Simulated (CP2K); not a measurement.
# GeSiH5Cl (SMILES [SiH3][GeH2][Cl]): BLYP-D3(BJ)/DZVP-MOLOPT-SR-GTH (core potential)

Aim: the vertical singlet–triplet gap of GeSiH5Cl at BLYP-D3(BJ)/DZVP-MOLOPT-SR-GTH (core potential), from 2 runs. 

Program for the calculation: CP2K 2026.2.

1 further run of the same task is left out (set aside as unsound or not needed).

## Step 1: The system as given

GeSiH5Cl has 8 atoms, charge 0, and is taken as a singlet. As SMILES, `[SiH3][GeH2][Cl]`. The coordinates come from a PBE0-D4/def2-TZVP relaxation.

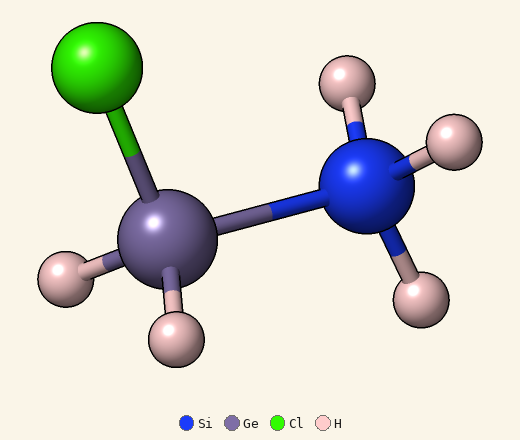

The structure, seen from a chosen angle (silicon blue, germanium purple, chlorine green, hydrogen pink).

## Step 2: A single-point energy at BLYP-D3(BJ)/DZVP-MOLOPT-SR-GTH (core potential)

molecule.inp reads:

```
&GLOBAL
   PROJECT molecule
   RUN_TYPE ENERGY
   PRINT_LEVEL MEDIUM
&END GLOBAL

&FORCE_EVAL
   METHOD QUICKSTEP
   &DFT
      BASIS_SET_FILE_NAME BASIS_MOLOPT
      POTENTIAL_FILE_NAME GTH_POTENTIALS
      CHARGE 0
      MULTIPLICITY 1
      &QS
         METHOD GPW
         EPS_DEFAULT 1.0E-10
      &END QS
      &MGRID
         CUTOFF 400
         REL_CUTOFF 50
         NGRIDS 4
      &END MGRID
      &POISSON
         PERIODIC NONE
         POISSON_SOLVER MULTIPOLE
      &END POISSON
      &SCF
         SCF_GUESS ATOMIC
         EPS_SCF 1.0E-06
         MAX_SCF 50
         &OT ON
            MINIMIZER DIIS
            PRECONDITIONER FULL_SINGLE_INVERSE
         &END OT
         &OUTER_SCF
            EPS_SCF 1.0E-06
            MAX_SCF 8
         &END OUTER_SCF
      &END SCF
      &XC
         &XC_FUNCTIONAL BLYP
         &END XC_FUNCTIONAL
         &VDW_POTENTIAL
            POTENTIAL_TYPE PAIR_POTENTIAL
            &PAIR_POTENTIAL
               TYPE DFTD3(BJ)
               PARAMETER_FILE_NAME dftd3.dat
               REFERENCE_FUNCTIONAL BLYP
               R_CUTOFF 15
            &END PAIR_POTENTIAL
         &END VDW_POTENTIAL
      &END XC
      &PRINT
         &MOMENTS
            PERIODIC F
            REFERENCE COM
            MAX_MOMENT 1
         &END MOMENTS
         &MO_CUBES
            NLUMO 3
            NHOMO -1
            WRITE_CUBE F
         &END MO_CUBES
         &HIRSHFELD OFF
         &END HIRSHFELD
      &END PRINT
   &END DFT
   &SUBSYS
      &CELL
         ABC [angstrom] 10.7 11.3 10.2
         PERIODIC NONE
      &END CELL
      &COORD
         UNIT bohr
         Si    -1.6319675     1.5633704    -0.5716422
         Ge     1.3951848    -1.6667384     0.2237436
         Cl     3.7097214    -0.3471427     3.3376343
         H     -3.2973831     0.7865040    -2.6972061
         H     -0.2830810     3.9281737    -1.2451405
         H     -3.1719053     1.9570004     1.7389260
         H      3.2183926    -2.1452171    -1.9864801
         H      0.2354599    -4.1836647     1.0945294
      &END COORD
      &TOPOLOGY
         &CENTER_COORDINATES
         &END CENTER_COORDINATES
      &END TOPOLOGY
      &KIND Si
         BASIS_SET DZVP-MOLOPT-SR-GTH-q4
         POTENTIAL GTH-BLYP-q4
      &END KIND
      &KIND Ge
         BASIS_SET DZVP-MOLOPT-SR-GTH-q4
         POTENTIAL GTH-BLYP-q4
      &END KIND
      &KIND Cl
         BASIS_SET DZVP-MOLOPT-SR-GTH-q7
         POTENTIAL GTH-BLYP-q7
      &END KIND
      &KIND H
         BASIS_SET DZVP-MOLOPT-SR-GTH-q1
         POTENTIAL GTH-BLYP-q1
      &END KIND
   &END SUBSYS
&END FORCE_EVAL
```

On the command line:

```
$ OMP_NUM_THREADS=1 cp2k.psmp molecule.inp > molecule.out
```

Output:

```text
CP2K| version string:                                       CP2K version 2026.2
[...]
 GLOBAL| Method name                                                        CP2K
[...]
 GLOBAL| Run type                                                         ENERGY
[...]
 DFT| Spin restricted Kohn-Sham (RKS) calculation                            RKS
 DFT| Multiplicity                                                             1
[...]
 DFT| Charge                                                                   0
[...]
 FUNCTIONAL| BECKE88:
 FUNCTIONAL| LYP:
[...]
 QS| Method:                                                                 GPW
[...]
 QS| Density cutoff [a.u.]:                                                200.0
[...]
 QS| Relative density cutoff [a.u.]:                                        25.0
[...]
                             - Atoms:                                          8
[...]
                             - Spherical basis functions:                     64
[...]
 Number of electrons:                                                         20
[...]
     1 OT DIIS     0.80E-01    2.2     0.11610657       -24.4811036867 -2.45E+01
[...]
    34 OT DIIS     0.80E-01    2.6     0.00000093       -25.6960439541 -1.88E-10
  *** SCF run converged in    34 steps ***
[...]
  Overlap energy of the core charge distribution:               0.00000129041002
  Self energy of the core charge distribution:                -59.38249422056141
  Core Hamiltonian energy:                                     14.43755774211150
  Hartree energy:                                              26.20714950959403
  Exchange-correlation energy:                                 -6.94337631344327
  Dispersion energy:                                           -0.01488196219857
  Total energy:                                               -25.69604395408770
[...]
                     Mulliken Population Analysis
 #  Atom  Element  Kind  Atomic population                           Net charge
       1     Si       1          4.177389                             -0.177389
       2     Ge       2          3.715379                              0.284621
       3     Cl       3          7.337732                             -0.337732
       4     H        4          0.961222                              0.038778
       5     H        4          0.957558                              0.042442
       6     H        4          0.957294                              0.042706
       7     H        4          0.946624                              0.053376
       8     H        4          0.946801                              0.053199
 # Total charge                             20.000000                 -0.000000
[...]
  Dipole moment [Debye]
    X= -0.1447458E+01 Y= -0.5201240E+00 Z= -0.1746195E+01  Total=      2.3269860
[...]
 HOMO - LUMO gap [eV] :    5.456098
 ENERGY| Total FORCE_EVAL ( QS ) energy [hartree]            -25.696043954087703
[...]
```

Run time: 86 s. Hardware: 1 thread of Intel Xeon at 2.70GHz, shared host; peak memory 0.99 GiB.

## Step 3: The triplet at the same level

molecule.inp reads:

```
&global
  project molecule
  run_type ENERGY
  print_level MEDIUM
&end global
&force_eval
  method QUICKSTEP
  &dft
    basis_set_file_name BASIS_MOLOPT
    potential_file_name GTH_POTENTIALS
    multiplicity 3
    uks T
    &qs
      method GPW
      eps_default 1.0E-10
    &end qs
    &mgrid
      cutoff 400
      rel_cutoff 50
      ngrids 4
    &end mgrid
    &poisson
      periodic NONE
      poisson_solver MULTIPOLE
    &end poisson
    &scf
      scf_guess ATOMIC
      eps_scf 1.0E-05
      max_scf 40
      &ot
        minimizer DIIS
        preconditioner FULL_ALL
      &end ot
      &outer_scf
        eps_scf 1.0E-05
        max_scf 2
      &end outer_scf
    &end scf
    &xc
      &xc_functional BLYP
      &end xc_functional
      &vdw_potential
        potential_type PAIR_POTENTIAL
        &pair_potential
          type DFTD3(BJ)
          parameter_file_name dftd3.dat
          reference_functional BLYP
          r_cutoff 15
        &end pair_potential
      &end vdw_potential
    &end xc
    &print
      &moments
        periodic F
        reference COM
        max_moment 1
      &end moments
      &mo_cubes
        nlumo 2
        nhomo -1
        write_cube F
      &end mo_cubes
      &hirshfeld OFF
      &end hirshfeld
    &end print
  &end dft
  &subsys
    &cell
      abc 10.7 11.3 10.2
      periodic NONE
    &end cell
    &coord
      UNIT bohr
      Si    -1.6319675     1.5633704    -0.5716422
      Ge     1.3951848    -1.6667384     0.2237436
      Cl     3.7097214    -0.3471427     3.3376343
      H     -3.2973831     0.7865040    -2.6972061
      H     -0.2830810     3.9281737    -1.2451405
      H     -3.1719053     1.9570004     1.7389260
      H      3.2183926    -2.1452171    -1.9864801
      H      0.2354599    -4.1836647     1.0945294
    &end coord
    &topology
      &center_coordinates
      &end center_coordinates
    &end topology
    &kind Si
      basis_set DZVP-MOLOPT-SR-GTH-q4
      potential GTH-BLYP-q4
    &end kind
    &kind Ge
      basis_set DZVP-MOLOPT-SR-GTH-q4
      potential GTH-BLYP-q4
    &end kind
    &kind Cl
      basis_set DZVP-MOLOPT-SR-GTH-q7
      potential GTH-BLYP-q7
    &end kind
    &kind H
      basis_set DZVP-MOLOPT-SR-GTH-q1
      potential GTH-BLYP-q1
    &end kind
  &end subsys
&end force_eval
```

On the command line:

```
$ OMP_NUM_THREADS=1 cp2k.psmp molecule.inp > molecule.out
```

Output:

```text
CP2K| version string:                                       CP2K version 2026.2
[...]
 GLOBAL| Method name                                                        CP2K
[...]
 GLOBAL| Run type                                                         ENERGY
[...]
 DFT| Spin unrestricted (spin-polarized) Kohn-Sham calculation               UKS
 DFT| Multiplicity                                                             3
[...]
 DFT| Charge                                                                   0
[...]
 FUNCTIONAL| BECKE88:
 FUNCTIONAL| LYP:
[...]
 QS| Method:                                                                 GPW
[...]
 QS| Density cutoff [a.u.]:                                                200.0
[...]
 QS| Relative density cutoff [a.u.]:                                        25.0
[...]
                             - Atoms:                                          8
[...]
                             - Spherical basis functions:                     64
[...]
 Number of electrons:                                                         11
[...]
     1 OT DIIS     0.15E+00    4.2     0.06703476       -24.4715027450 -2.45E+01
[...]
    26 OT DIIS     0.15E+00    5.7     0.00000843       -25.5039610114 -8.95E-08
  *** SCF run converged in    26 steps ***
[...]
  Overlap energy of the core charge distribution:               0.00000129041002
  Self energy of the core charge distribution:                -59.38249422056141
  Core Hamiltonian energy:                                     14.58295605270495
  Hartree energy:                                              26.22211782608474
  Exchange-correlation energy:                                 -6.91165999779836
  Dispersion energy:                                           -0.01488196219857
  Total energy:                                               -25.50396101135862
[...]
                     Mulliken Population Analysis
 #  Atom  Element  Kind  Atomic population (alpha,beta) Net charge  Spin moment
       1     Si       1         2.312316     1.835781    -0.148097     0.476536
       2     Ge       2         2.351486     1.608011     0.040503     0.743474
       3     Cl       3         3.855170     3.290713    -0.145883     0.564458
       4     H        4         0.523014     0.440885     0.036101     0.082128
       5     H        4         0.484505     0.470713     0.044782     0.013791
       6     H        4         0.484402     0.470584     0.045014     0.013818
       7     H        4         0.494654     0.441332     0.064014     0.053322
       8     H        4         0.494454     0.441980     0.063566     0.052473
 # Total charge and spin       11.000000     9.000000     0.000000     2.000000
[...]
  Dipole moment [Debye]
    X= -0.8439233E+00 Y=  0.4386682E-01 Z= -0.7919213E+00  Total=      1.1581321
[...]
 HOMO - LUMO gap [eV] :    0.531558
 ENERGY| Total FORCE_EVAL ( QS ) energy [hartree]            -25.503961011358623
[...]
```

It took 2.4 min on 1 thread of Intel Xeon at 2.70GHz, shared host; peak memory 1.2 GiB.

## Step 4: Results

Level: BLYP-D3(BJ)/DZVP-MOLOPT-SR-GTH (core potential).

| quantity | value |
| --- | --- |
| singlet: total energy | -25.69604 Eh |
| singlet: dipole moment | 2.33 D |
| singlet: HOMO energy | -6.54 eV |
| singlet: LUMO energy | -1.09 eV |
| singlet: HOMO–LUMO gap | 5.46 eV |
| singlet: dispersion energy | -39.07 kJ/mol |
| triplet: total energy | -25.50396 Eh |
| triplet: dipole moment | 1.16 D |
| triplet: HOMO energy (highest over α and β) | -1.55 eV |
| triplet: dispersion energy | -39.07 kJ/mol |
| triplet: ⟨S²⟩ | 2.002 |
| vertical energy of the triplet above the singlet | 5.227 eV |

**Reading.** At this shape the triplet lies 5.23 eV (504 kJ/mol) above the singlet.
